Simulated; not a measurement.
# Neighbours in BiSb, shell by shell

BiSb in the cubic space group Fm3̄m, with a = 6.295 Å. Cell and atoms were relaxed with PBEsol.

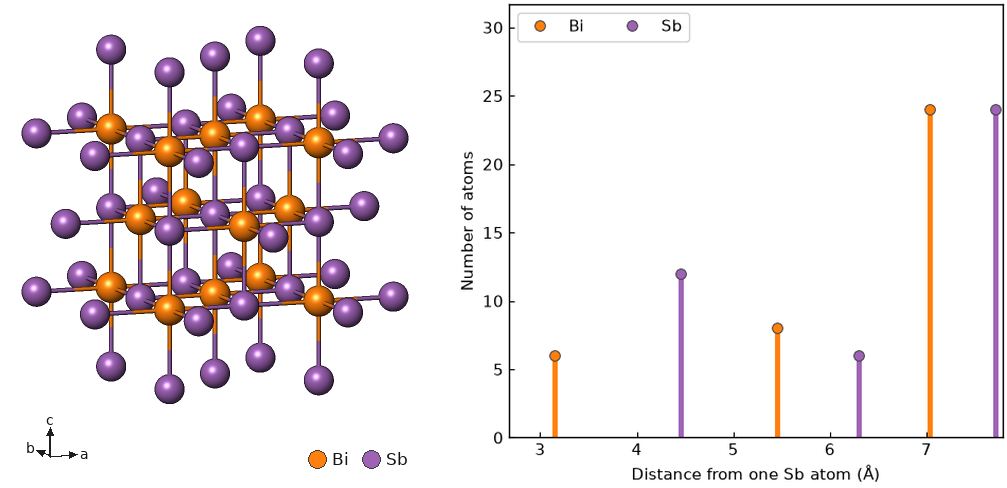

Counting outward from one Sb, the atoms come in shells: 6 Bi at 3.15 Å, 12 Sb at 4.45 Å, 8 Bi at 5.45 Å and 6 Sb at 6.29 Å. These are the distances at which a pair distribution function of the crystal peaks. The nearest other Sb atoms lie 4.45 Å away, 1.41 times as far as the first shell.

| distance (Å) | element | atoms |
| --- | --- | --- |
| 3.147 | Bi | 6 |
| 4.451 | Sb | 12 |
| 5.451 | Bi | 8 |
| 6.295 | Sb | 6 |
| 7.038 | Bi | 24 |
| 7.709 | Sb | 24 |

The structure was constructed for the calculation and doesn't come from an experiment.

Run time: 5.7 s on 4 threads of Intel Xeon 6975P-C (Granite Rapids), shared host (cell relaxation, PBEsol, BiSb, 2 atoms, k-mesh 12×12×12, cutoff 420 eV).
